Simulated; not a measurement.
**Simulated STM of W(100)-(3x1)-I, hollow site**

Aim: Tersoff-Hamann images and vacuum spectra of W(100)-(3x1)-I, hollow site.

Main program and level: unnamed code; plane-wave DFT, PBE-D3(BJ), built-in PAW, in the first sound run; inputs show where later runs differ.

## 1. Starting point

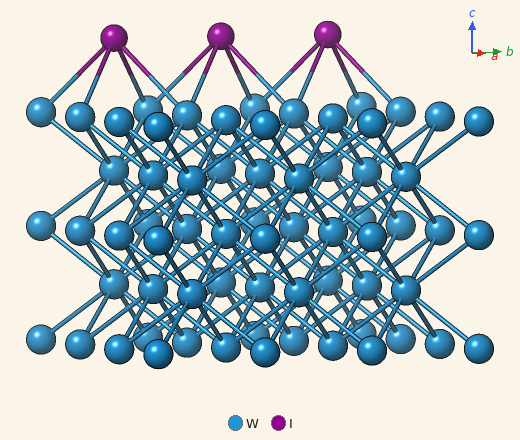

Start, viewed from the side, with the c axis up; tungsten blue, iodine purple. 1×3×1 cells are drawn. Some periodic images of atoms are drawn too.

The cell holds 16 atoms: 15 W and 1 I. Its edges and angles: a = 9.480 Å, b = 3.160 Å, c = 25.425 Å, α = 90.0°, β = 90.0°, γ = 90.0°. Vacuum lies along c.

## 2. Relaxation

The structure is relaxed first, because levels and dipoles at a surface follow the positions of the outer atoms.

Input file input.yaml:

```yaml
crystal:
  lattice:
    - [9.48, 0.0, 0.0]
    - [0.0, 3.16, 0.0]
    - [0.0, 0.0, 25.4246861999]
  atoms:
    - { symbol: W, position: [0.0, 0.0, 0.3343207438] }
    - { symbol: W, position: [0.33333333, 0.0, 0.3343207438] }
    - { symbol: W, position: [0.66666667, 0.0, 0.3343207438] }
    - { symbol: W, position: [0.16666667, 0.5, 0.3964650702] }
    - { symbol: W, position: [0.5, 0.5, 0.3964650702] }
    - { symbol: W, position: [0.83333333, 0.5, 0.3964650702] }
    - { symbol: W, position: [0.0, 0.0, 0.4586093967] }
    - { symbol: W, position: [0.33333333, 0.0, 0.4586093967] }
    - { symbol: W, position: [0.66666667, 0.0, 0.4586093967] }
    - { symbol: W, position: [0.16666667, 0.5, 0.5207537232] }
    - { symbol: W, position: [0.5, 0.5, 0.5207537232] }
    - { symbol: W, position: [0.83333333, 0.5, 0.5207537232] }
    - { symbol: W, position: [0.0, 0.0, 0.5828980497] }
    - { symbol: W, position: [0.33333333, 0.0, 0.5828980497] }
    - { symbol: W, position: [0.66666667, 0.0, 0.5828980497] }
    - { symbol: I, position: [0.1666666667, 0.5, 0.6656792562] }
kpoints:
  mp_grid: { grid: [3, 9, 1] }
hamiltonian:
  xc: pbe
  dispersion: d3bj
scf:
  occupations: { method: fermi_dirac, width: 0.1 }
  convergence: { dr2_threshold: 1.0e-08 }
efield:
  axis: 3
  dipole_correction: true
  ramp_position: 0.97
  ramp_width: 0.06
relax:
  f_tol: 0.015
  max_steps: 90
  constraints: [{ sites: [0, 1, 2, 3, 4, 5] }]
output:
  write_potential: true
  write_density: true
  volumetric_format: npy
```

On the command line:

```
$ dft run input.yaml --threads 4 --pin off --max-ram 12288MiB --backend cpu --events-out ev --progress --plain --runs-dir out
```

Numbers of over 12 decimals in the logs are rounded to 6 here.

The log of the run:

```text
Engine: dft, x86_64-unknown-linux-gnu
Pseudopotentials: kind: paw
Pseudopotential: W, paw, valence charge 14, recommended cutoff 420 eV (normal), W.paw
Pseudopotential: I, paw, valence charge 17, recommended cutoff 420 eV (normal), I.paw
Functional definition: PBE
  parameter kappa = 0.804
  parameter beta = 0.066725
  exchange = pbe_x(kappa = kappa, mu = beta*pi^2/3)
  correlation = pbe_c(beta = beta)
Crystal: 16 atoms, lattice volume = 761.642 Å³
Basis set: ecut = 420 eV, 14913 PW (Γ), exchange–correlation on 128×48×360 points (8 copies of the dense FFT grid, shifted against one another)
Bands: 137, of which v1, the nominal top of the filled ones, is band 114 counted from 1 (113 counted from 0)
Symmetry: 4 space group operations
Space group: Pmm2 (ITA 25), of the structure as read, at distance tolerance 9.1e-5 Å
k-points: 10 of 27
Non-local potential: W, projectors of the file, l = 0: 3, l = 1: 2, l = 2: 2, l = 3: 1
Non-local potential: I, projectors of the file, l = 0: 2, l = 1: 2, l = 2: 2, l = 3: 2
PAW form: soft (Blöchl's): semilocal exchange-correlation on the pseudo side does not see the compensation charge
PAW one-centre angular grid: W, 590 points (default); XC on 64 Gauss nodes
PAW one-centre angular grid: I, 590 points (default); XC on 64 Gauss nodes
Initial density: superposition of atomic densities (neutral atoms: chi_scale 0, normalization atom), corrected by the library's trained network
Initial wavefunctions: pseudopotential atomic-orbital guess
Functional: x = pbe(κ = 0.804, μ = 0.219515), c = pbe(β = 0.066725)
SCF iter   1: F=—  HF=-163279.069834 eV  |F-HF|=—  |Δ(HF+E_count)|=         —  Δρ=5.99e-3  dr2=6.86e-1  ethr=1.77e-3  p=0.059 e·Å  D=1.41e-2 V/Å  ΔV_dip=-0.36 eV  dr2_dipole=2.43e-2  V_vac-E_F(+/−)=3.94/4.30 eV  ⟨swp⟩=10.1  Hψ=6826  notcnv=0
efield: sawtooth ramp at fractional position 0.9700 (set: `efield.ramp_position`, or a place that a band, a saddle search or an elastic batch's reference lends), width 0.0600; the density the first Hamiltonian is built on has a dipole p = 0.059 e·Å; the dipole correction subtracts the counter field D = 1.41e-2 V/Å, which shifts the + side's vacuum level by -0.36 eV against the − side's; the planar-averaged density in the ramp window peaks in size at 2.3e-5 e/Å³
preconditioner: auto → LDOS  [metal: Δε(μ)=0.005 eV  Ē_g=4.688 eV  σ=0.100 eV  W_gap=0.01  n_scr=146 (ndim 8)  ℏωp=13.3 eV  f_vac=0.568  D(μ)=16.58/eV (n_scr^D=68)  β→1.0]
SCF iter   2: F=—  HF=-163279.039038 eV  |F-HF|=—  |Δ(HF+E_count)|=   3.08e-2  Δρ=4.64e-3  dr2=3.85e-1  ethr=3.02e-4  p=0.056 e·Å  D=1.33e-2 V/Å  ΔV_dip=-0.34 eV  dr2_dipole=1.18e-3  V_vac-E_F(+/−)=3.92/4.26 eV  ⟨swp⟩=3.1  Hψ=2356  notcnv=0
SCF iter   3: F=—  HF=-163278.993663 eV  |F-HF|=—  |Δ(HF+E_count)|=   4.54e-2  Δρ=1.12e-3  dr2=2.31e-2  ethr=1.70e-4  p=0.055 e·Å  D=1.31e-2 V/Å  ΔV_dip=-0.33 eV  dr2_dipole=4.03e-6  V_vac-E_F(+/−)=3.93/4.26 eV  ⟨swp⟩=2.3  Hψ=2392  notcnv=0
SCF iter   4: F=—  HF=-163278.992728 eV  |F-HF|=—  |Δ(HF+E_count)|=   9.35e-4  Δρ=2.96e-4  dr2=1.15e-3  ethr=1.02e-5  p=0.055 e·Å  D=1.31e-2 V/Å  ΔV_dip=-0.33 eV  dr2_dipole=1.10e-7  V_vac-E_F(+/−)=3.92/4.25 eV  ⟨swp⟩=2.0  Hψ=1849  notcnv=0
SCF iter   5: F=—  HF=-163278.992886 eV  |F-HF|=—  |Δ(HF+E_count)|=   1.58e-4  Δρ=1.00e-4  dr2=1.22e-4  ethr=5.05e-7  p=0.055 e·Å  D=1.30e-2 V/Å  ΔV_dip=-0.33 eV  dr2_dipole=1.76e-6  V_vac-E_F(+/−)=3.92/4.25 eV  ⟨swp⟩=2.5  Hψ=2087  notcnv=0
SCF iter   6: F=—  HF=-163278.992930 eV  |F-HF|=—  |Δ(HF+E_count)|=   4.35e-5  Δρ=3.79e-5  dr2=1.63e-5  ethr=5.37e-8  p=0.055 e·Å  D=1.30e-2 V/Å  ΔV_dip=-0.33 eV  dr2_dipole=1.18e-7  V_vac-E_F(+/−)=3.91/4.25 eV  ⟨swp⟩=3.0  Hψ=2589  notcnv=0
SCF iter   7: F=—  HF=-163278.993368 eV  |F-HF|=—  |Δ(HF+E_count)|=   4.39e-4  Δρ=1.24e-5  dr2=1.12e-6  ethr=7.16e-9  p=0.055 e·Å  D=1.30e-2 V/Å  ΔV_dip=-0.33 eV  dr2_dipole=2.01e-8  V_vac-E_F(+/−)=3.91/4.25 eV  ⟨swp⟩=2.1  Hψ=1871  notcnv=0
SCF iter   8: F=—  HF=-163278.993371 eV  |F-HF|=—  |Δ(HF+E_count)|=   2.41e-6  Δρ=5.26e-6  dr2=3.94e-7  ethr=4.94e-10  p=0.055 e·Å  D=1.30e-2 V/Å  ΔV_dip=-0.33 eV  dr2_dipole=1.18e-8  V_vac-E_F(+/−)=3.91/4.25 eV  ⟨swp⟩=2.7  Hψ=2569  notcnv=0
SCF iter   9: F=—  HF=-163278.993371 eV  |F-HF|=—  |Δ(HF+E_count)|=   2.93e-7  Δρ=1.62e-6  dr2=3.48e-8  ethr=1.74e-10  p=0.055 e·Å  D=1.30e-2 V/Å  ΔV_dip=-0.33 eV  dr2_dipole=2.31e-9  V_vac-E_F(+/−)=3.91/4.25 eV  ⟨swp⟩=3.3  Hψ=2871  notcnv=0
SCF iter  10: F=-163278.993371 eV  HF=-163278.993371 eV  |F-HF|=6.14e-9  |Δ(HF+E_count)|=   6.30e-8  Δρ=5.65e-7  dr2=6.86e-9  ethr=4.41e-12  p=0.055 e·Å  D=1.31e-2 V/Å  ΔV_dip=-0.33 eV  dr2_dipole=1.81e-11  V_vac-E_F(+/−)=3.91/4.25 eV  ⟨swp⟩=10.8  Hψ=10015  notcnv=0
SCF 1 converged in 10 iterations: F = -163278.993371 eV  dr2 = 6.86e-9
  greatest PAW one-centre occupation: 1.000 electrons in one spin orbital (limit 2), on the W atom at site 14 (counted from 0), in its partial waves of l = 0
relax step   1: F+E_penalty+E_count = -163278.99337125 eV  Δ(F+E_penalty+E_count) = +0.000e0 eV  max|allowed force component| = 1.573e0 eV/Å  Δτ_max = 0.0000 Å  (10 SCF iters, accepted)
Initial density: handed on by an earlier stage of this run
Initial wavefunctions: those handed on with the density
iter 1 solved again at ethr=1.72e-3 eV; its pass at ethr=3.10e-3 eV (dr2=3.90e0 eV) is discarded
SCF iter   1: F=—  HF=-163279.256950 eV  |F-HF|=—  |Δ(HF+E_count)|=         —  Δρ=9.11e-3  dr2=4.05e0  ethr=1.72e-3  p=0.055 e·Å  D=1.31e-2 V/Å  ΔV_dip=-0.33 eV  dr2_dipole=9.74e-1  V_vac-E_F(+/−)=3.93/4.27 eV  ⟨swp⟩=1.0  Hψ=5066  notcnv=0
efield: sawtooth ramp at fractional position 0.9700 (set: `efield.ramp_position`, or a place that a band, a saddle search or an elastic batch's reference lends), width 0.0600; the density the first Hamiltonian is built on has a dipole p = 0.055 e·Å; the dipole correction subtracts the counter field D = 1.31e-2 V/Å, which shifts the + side's vacuum level by -0.33 eV against the − side's; the planar-averaged density in the ramp window peaks in size at 2.2e-6 e/Å³
preconditioner: auto → LDOS  [metal: Δε(μ)=0.016 eV  Ē_g=4.802 eV  σ=0.100 eV  W_gap=0.04  n_scr=146 (ndim 8)  ℏωp=13.3 eV  f_vac=0.573  D(μ)=16.93/eV (n_scr^D=84)  β→1.0]
SCF iter   2: F=—  HF=-163279.146315 eV  |F-HF|=—  |Δ(HF+E_count)|=   1.11e-1  Δρ=3.71e-3  dr2=3.74e-1  ethr=1.72e-3  p=0.074 e·Å  D=1.75e-2 V/Å  ΔV_dip=-0.44 eV  dr2_dipole=1.03e-2  V_vac-E_F(+/−)=3.79/4.24 eV  ⟨swp⟩=2.9  Hψ=2279  notcnv=0
[...]
SCF 3 converged in 10 iterations: F = -163279.316430 eV  dr2 = 1.20e-9
  greatest PAW one-centre occupation: 1.000 electrons in one spin orbital (limit 2), on the W atom at site 1 (counted from 0), in its partial waves of l = 0
relax step   3: F+E_penalty+E_count = -163279.31643012 eV  Δ(F+E_penalty+E_count) = -2.247e-1 eV  max|allowed force component| = 2.571e-1 eV/Å  Δτ_max = 0.1095 Å  (10 SCF iters, accepted)
[...]
relax step   4: F+E_penalty+E_count = -163279.34220155 eV  Δ(F+E_penalty+E_count) = -2.577e-2 eV  max|allowed force component| = 1.217e-1 eV/Å  Δτ_max = 0.0547 Å  (10 SCF iters, accepted)
[...]
relax step   5: F+E_penalty+E_count = -163279.34346630 eV  Δ(F+E_penalty+E_count) = -1.265e-3 eV  max|allowed force component| = 2.068e-2 eV/Å  Δτ_max = 0.0126 Å  (8 SCF iters, accepted)
SCF iter   1: F=—  HF=-163279.343249 eV  |F-HF|=—  |Δ(HF+E_count)|=         —  Δρ=1.94e-4  dr2=8.45e-4  ethr=6.21e-6  p=0.090 e·Å  D=2.14e-2 V/Å  ΔV_dip=-0.54 eV  dr2_dipole=1.94e-4  V_vac-E_F(+/−)=3.71/4.26 eV  ⟨swp⟩=2.0  Hψ=2255  notcnv=0
efield: sawtooth ramp at fractional position 0.9700 (set: `efield.ramp_position`, or a place that a band, a saddle search or an elastic batch's reference lends), width 0.0600; the density the first Hamiltonian is built on has a dipole p = 0.090 e·Å; the dipole correction subtracts the counter field D = 2.14e-2 V/Å, which shifts the + side's vacuum level by -0.54 eV against the − side's; the planar-averaged density in the ramp window peaks in size at 2.7e-6 e/Å³
preconditioner: auto → LDOS  [metal: Δε(μ)=0.023 eV  Ē_g=4.804 eV  σ=0.100 eV  W_gap=0.06  n_scr=146 (ndim 8)  ℏωp=13.3 eV  f_vac=0.573  D(μ)=15.93/eV (n_scr^D=66)  β→1.0]
SCF iter   2: F=—  HF=-163279.343193 eV  |F-HF|=—  |Δ(HF+E_count)|=   5.56e-5  Δρ=7.67e-5  dr2=1.31e-4  ethr=3.72e-7  p=0.089 e·Å  D=2.11e-2 V/Å  ΔV_dip=-0.54 eV  dr2_dipole=1.13e-6  V_vac-E_F(+/−)=3.72/4.26 eV  ⟨swp⟩=2.1  Hψ=2081  notcnv=0
SCF iter   3: F=—  HF=-163279.343187 eV  |F-HF|=—  |Δ(HF+E_count)|=   6.10e-6  Δρ=3.74e-5  dr2=3.50e-5  ethr=5.75e-8  p=0.089 e·Å  D=2.12e-2 V/Å  ΔV_dip=-0.54 eV  dr2_dipole=8.27e-7  V_vac-E_F(+/−)=3.72/4.26 eV  ⟨swp⟩=3.0  Hψ=2800  notcnv=0
SCF iter   4: F=—  HF=-163279.343210 eV  |F-HF|=—  |Δ(HF+E_count)|=   2.31e-5  Δρ=8.28e-6  dr2=1.97e-6  ethr=1.54e-8  p=0.089 e·Å  D=2.12e-2 V/Å  ΔV_dip=-0.54 eV  dr2_dipole=3.43e-8  V_vac-E_F(+/−)=3.72/4.26 eV  ⟨swp⟩=2.3  Hψ=2473  notcnv=0
SCF iter   5: F=—  HF=-163279.343616 eV  |F-HF|=—  |Δ(HF+E_count)|=   4.06e-4  Δρ=2.63e-6  dr2=1.32e-7  ethr=8.66e-10  p=0.089 e·Å  D=2.12e-2 V/Å  ΔV_dip=-0.54 eV  dr2_dipole=7.36e-11  V_vac-E_F(+/−)=3.72/4.26 eV  ⟨swp⟩=2.0  Hψ=1924  notcnv=0
SCF iter   6: F=—  HF=-163279.343616 eV  |F-HF|=—  |Δ(HF+E_count)|=   4.93e-8  Δρ=1.07e-6  dr2=3.07e-8  ethr=5.83e-11  p=0.089 e·Å  D=2.12e-2 V/Å  ΔV_dip=-0.54 eV  dr2_dipole=5.41e-10  V_vac-E_F(+/−)=3.72/4.26 eV  ⟨swp⟩=3.9  Hψ=3079  notcnv=0
SCF iter   7: F=-163279.343616 eV  HF=-163279.343616 eV  |F-HF|=2.65e-9  |Δ(HF+E_count)|=   2.26e-8  Δρ=2.60e-7  dr2=9.02e-10  ethr=4.41e-12  p=0.089 e·Å  D=2.12e-2 V/Å  ΔV_dip=-0.54 eV  dr2_dipole=9.25e-11  V_vac-E_F(+/−)=3.72/4.26 eV  ⟨swp⟩=10.8  Hψ=9895  notcnv=0
SCF 6 converged in 7 iterations: F = -163279.343616 eV  dr2 = 9.02e-10
relax step   6: F+E_penalty+E_count = -163279.34361647 eV  Δ(F+E_penalty+E_count) = -1.502e-4 eV  max|allowed force component| = 1.243e-2 eV/Å  Δτ_max = 0.0057 Å  (7 SCF iters, accepted)
NSCF: frozen V_eff on 10 k-points
the band table was solved once a step of the walk had ended and its energy, with any forces and stress, was formed, with the checks that follow a solve (5840 applications of the Hamiltonian). They found nothing against the state; the energy, forces and stress were not computed again (output.eigenvalues in the input reference)
SCF converged after 7 iterations
Free energy (F): -163279.343616 eV
Harris-Foulkes:  -163279.343616 eV  (|F-HF|=2.65e-9)
Internal energy: -163278.824049 eV  (E = F + TS)
E sigma→0 (E₀):  -163279.083833 eV
Entropy (-TS):   -0.519567 eV (-32.473 meV/atom)
Fermi energy:    4.982519 eV
Dipole field:    D = 0.021167 V/Å  (p = 0.089094 e·Å, saw-weighted, corrected)
Work function:   Φ+ = 3.7174 eV   Φ− = 4.2555 eV
Levels:          The Fermi level and band energies are counted from a zero that moves with the ramp; work functions are not
--- Per-component energies (eV) ---
  E_band       = -5304.259944
  E_kinetic    = 6916.465605
  E_local      = -295504.641629  (includes V_loc(G=0)·N_el)
  E_nonlocal   = -68.217770
  E_hartree    = 144664.241628
  E_xc         = -4114.923924
  E_vxc        = -3687.854518  (∫ρ·V_xc dr)
  E_paw        = -133254.935526  (= ΣΔE_a)
  E_vpaw       = -2291.798685  (= ΣTr[D̂ρ^β])
  E_aug_tail   = -0.000876  (compensation charges beyond the density's cutoff)
  E_efield     = 0.000943  (sawtooth field / dipole correction)
  E_vefield    = 3.306934  (∫n·V_field dr)
  E_ewald      = 118090.842764
  E_disp       = -7.655264  (pairwise vdW)
  E_smearing   = -0.519567  (= −TS)
  E_closure    = -0.000000  (closes the sum)
  Σ components = -163279.343616   (vs F -163279.343616, Δ=0.00e0)
--- Forces (eV/Å), atoms counted from 1 ---
  atom   1  W      0.02219810     0.00000000     1.35192111
  atom   2  W     -0.02219810     0.00000000     1.35192111
  atom   3  W      0.00000000     0.00000000     1.31860555
  atom   4  W      0.00000000    -0.00000000    -1.52852256
  atom   5  W      0.11415253    -0.00000000    -1.24404459
  atom   6  W     -0.11415253    -0.00000000    -1.24404459
  atom   7  W      0.00091458    -0.00000000    -0.00205221
  atom   8  W     -0.00091458     0.00000000    -0.00205221
  atom   9  W      0.00000000     0.00000000     0.00016989
  atom  10  W      0.00000000     0.00000000     0.00277442
  atom  11  W     -0.00373198    -0.00000000     0.00278077
  atom  12  W      0.00373198     0.00000000     0.00278077
  atom  13  W      0.00403407    -0.00000000     0.00231290
  atom  14  W     -0.00403407     0.00000000     0.00231290
  atom  15  W      0.00000000    -0.00000000    -0.00243802
  atom  16  I      0.00000000    -0.00000000    -0.01242653
  max |Σ_I F_I| component: 1.30e-6 eV/Å
--- Band table (eV; the first three rows and the last of 10) ---
  k-point 0: bands = [... 110 lower, 4.4094, 4.4812, 4.6921, 4.7519, 5.0315, 5.1553, 5.2390, 5.3929, ... 19 higher]
  k-point 1: bands = [... 110 lower, 4.4827, 4.5046, 4.5736, 4.7791, 4.8900, 5.0002, 5.1042, 5.3798, ... 19 higher]
  k-point 2: bands = [... 110 lower, 4.4398, 4.4613, 4.8031, 4.8971, 4.9001, 4.9574, 5.0773, 5.3277, ... 19 higher]
  k-point 9: bands = [... 110 lower, 4.8114, 5.0220, 5.2920, 5.3635, 5.4822, 5.8238, 5.9057, 6.1588, ... 19 higher]
--- Relaxed structure (6 steps of the walk, 6 accepted, 0 SCFs on fresh bases) ---
  F+E_penalty+E_count = -163279.34361647 eV   max|allowed force component| = 1.243e-2 eV/Å
  atoms:
    - { symbol: W, position: [1.6666666657894071e-9, 0.0, 0.3343207438] }
    - { symbol: W, position: [0.333333, 0.0, 0.3343207438] }
    - { symbol: W, position: [0.666667, 0.0, 0.3343207438] }
    - { symbol: W, position: [0.166667, 0.500000, 0.396465] }
    - { symbol: W, position: [0.500000, 0.500000, 0.396465] }
    - { symbol: W, position: [0.833333, 0.500000, 0.396465] }
    - { symbol: W, position: [-0.0020469, -3.0670794110599967e-19, 0.457923] }
    - { symbol: W, position: [0.335380, -3.067079411060015e-19, 0.457923] }
    - { symbol: W, position: [0.666667, -2.208409064922246e-19, 0.458115] }
    - { symbol: W, position: [0.166667, 0.500000, 0.518266] }
    - { symbol: W, position: [0.500463, 0.500000, 0.522753] }
    - { symbol: W, position: [0.832870, 0.500000, 0.522753] }
    - { symbol: W, position: [0.013106, -1.1583266002241034e-18, 0.580305] }
    - { symbol: W, position: [0.320227, -1.158326600224106e-18, 0.580305] }
    - { symbol: W, position: [0.666667, -2.1392916474128575e-18, 0.578108] }
    - { symbol: I, position: [0.166667, 0.500000, 0.658552] }
```

Wall time 2.6 min (4 threads of Intel Xeon Platinum 8259CL at 2.50GHz (Skylake/Cascade Lake), shared host); peak memory 2.5 GiB.

The steps of the relaxation:

| step | energy less that of the first step (eV) | largest force component (eV/Å) |
| --- | --- | --- |
| 1 | 0.0000 | 1.5725 |
| 2 | -0.0984 | 1.8577 |
| 3 | -0.3231 | 0.2571 |
| 4 | -0.3488 | 0.1217 |
| 5 | -0.3501 | 0.0207 |
| 6 | -0.3502 | 0.0124 |

The run keeps the 4 symmetry operations that it works with, so distortions that break them were not tested.

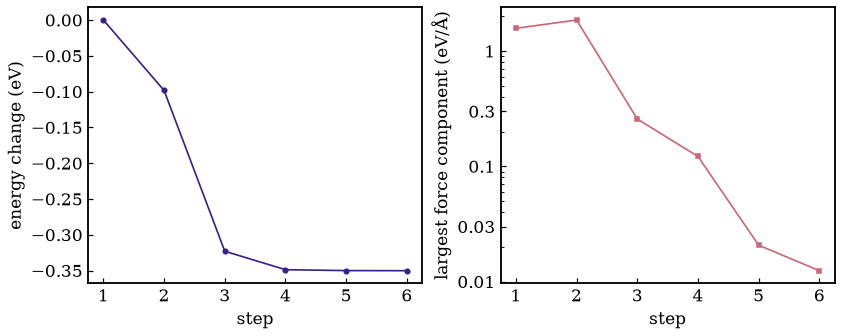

Energy and largest force along the relaxation.

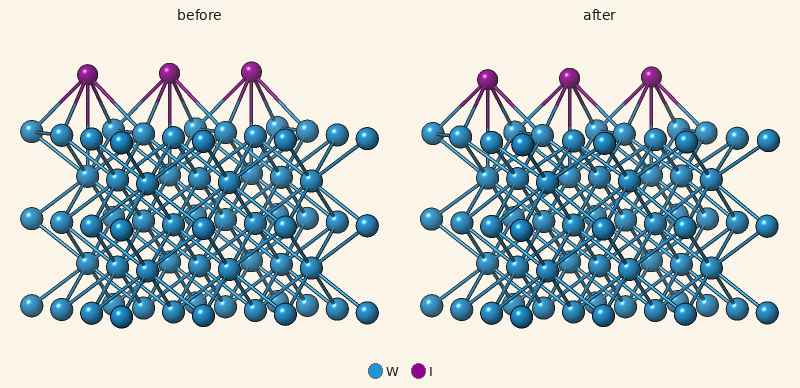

Before and after, at one scale.

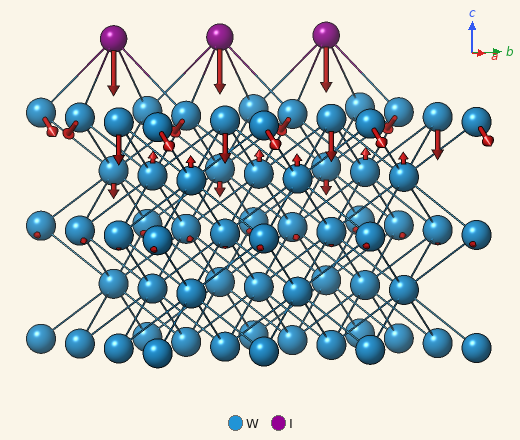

Displacements in the relaxation, exaggerated; the longest in the cell stands for 0.18 Å. 1×3×1 cells are drawn. Some periodic images of atoms are drawn too.

The atoms that moved most (Å):

| atom | dx | dy | dz | length |
| --- | --- | --- | --- | --- |
| I16 | 0.000 | 0.000 | -0.181 | 0.181 |
| W13 | 0.124 | 0.000 | -0.066 | 0.141 |
| W14 | -0.124 | 0.000 | -0.066 | 0.141 |
| W15 | 0.000 | 0.000 | -0.122 | 0.122 |
| W10 | 0.000 | 0.000 | -0.063 | 0.063 |
| W11 | 0.004 | 0.000 | 0.051 | 0.051 |
| W12 | -0.004 | 0.000 | 0.051 | 0.051 |
| W8 | 0.019 | 0.000 | -0.017 | 0.026 |

Final coordinates:

```cif
data_structure
_symmetry_space_group_name_H-M 'P 1'
_symmetry_Int_Tables_number 1
_cell_length_a 9.4800
_cell_length_b 3.1600
_cell_length_c 25.4247
_cell_angle_alpha 90.000
_cell_angle_beta 90.000
_cell_angle_gamma 90.000
_cell_volume 761.64
loop_
_atom_site_label
_atom_site_type_symbol
_atom_site_fract_x
_atom_site_fract_y
_atom_site_fract_z
_atom_site_occupancy
W1 W 0.00000 0.00000 0.33432 1
W2 W 0.33333 0.00000 0.33432 1
W3 W 0.66667 0.00000 0.33432 1
W4 W 0.16667 0.50000 0.39647 1
W5 W 0.50000 0.50000 0.39647 1
W6 W 0.83333 0.50000 0.39647 1
W7 W 0.99795 0.00000 0.45792 1
W8 W 0.33538 0.00000 0.45792 1
W9 W 0.66667 0.00000 0.45811 1
W10 W 0.16667 0.50000 0.51827 1
W11 W 0.50046 0.50000 0.52275 1
W12 W 0.83287 0.50000 0.52275 1
W13 W 0.01311 0.00000 0.58030 1
W14 W 0.32023 0.00000 0.58030 1
W15 W 0.66667 0.00000 0.57811 1
I16 I 0.16667 0.50000 0.65855 1
```

Numbers from this step:

```
energy at zero smearing        : -163279.0838 eV
work function, upper face      : 3.717 eV
work function, lower face      : 4.256 eV
dipole along the normal        : 0.08909 e·Å
step between the vacuum levels : -0.5382 eV
```

The relaxation took 6 steps and lowered the energy by 0.35 eV; the largest force on the free atoms ends at 0.012 eV/Å.

The work function of the upper face is 3.72 eV.

(Continued in part 2 of 3.)

[Logs are printed without paths, hosts, clocks, repeated set-up lines and the standing remarks that a program may print on its own settings, such as how far it seeks lower states.]

[Hosts, paths, dates, database ids (printed as entryN), source tags and the programs' standing remarks are cut or masked in the printed files.]
